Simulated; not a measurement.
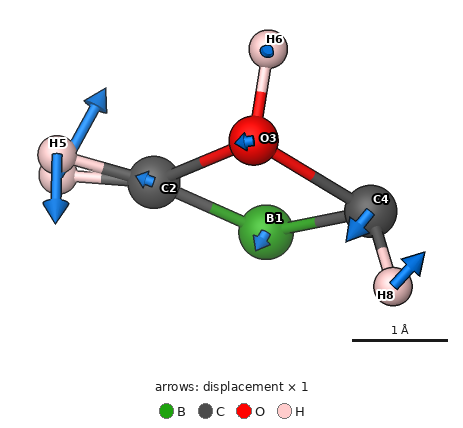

This is a relaxation of C$_{2}$H$_{4}$BO (charge +1). The starting structure is drawn; blue arrows show the displacements, at their true length. The two geometries are superimposed by the best rigid fit.

Style: ball-and-stick. Shown at a tilt.



Computed with RKS PBE-D4/def2-SVP. (force threshold 0.03 eV/Å; at most 250 steps)

What did the optimiser do to the structure, and how much energy did it gain?

Over 13 accepted moves (15 points after the start) the energy falls by 216.0 kcal/mol. Largest force component: 22 eV/Å at the start, 0.0057 eV/Å at the end. The line search rejected the trial steps at points 11, 14 of the run, counted from 0. The atom that moves furthest after the best rigid fit is an H atom (1.08 Å). By element the largest moves are H 1.08 Å, C 0.43 Å, B 0.24 Å, O 0.22 Å. Some distances before and after: H–H 0.545 → 1.854 Å, B–C 1.377 → 1.552 Å, B–C 1.537 → 1.399 Å, C–O 1.551 → 1.649 Å. Bonds break: H–H (0.54 → 1.85 Å). Bond angles that change, for instance: H–C–H 29.6° → 113.9°, B–C–H 119.5° → 168.2°, B–C–H 166.9° → 119.3°.

The run behind this (8 atoms in its input) needed 19 s on 2 threads of Intel Xeon Platinum 8259CL. Launch command: `dft run in.yaml --threads 2 --pin off --events-out ev --progress --plain --max-ram 4352MiB`. The host was shared, so the time is rough. The program was a development build.
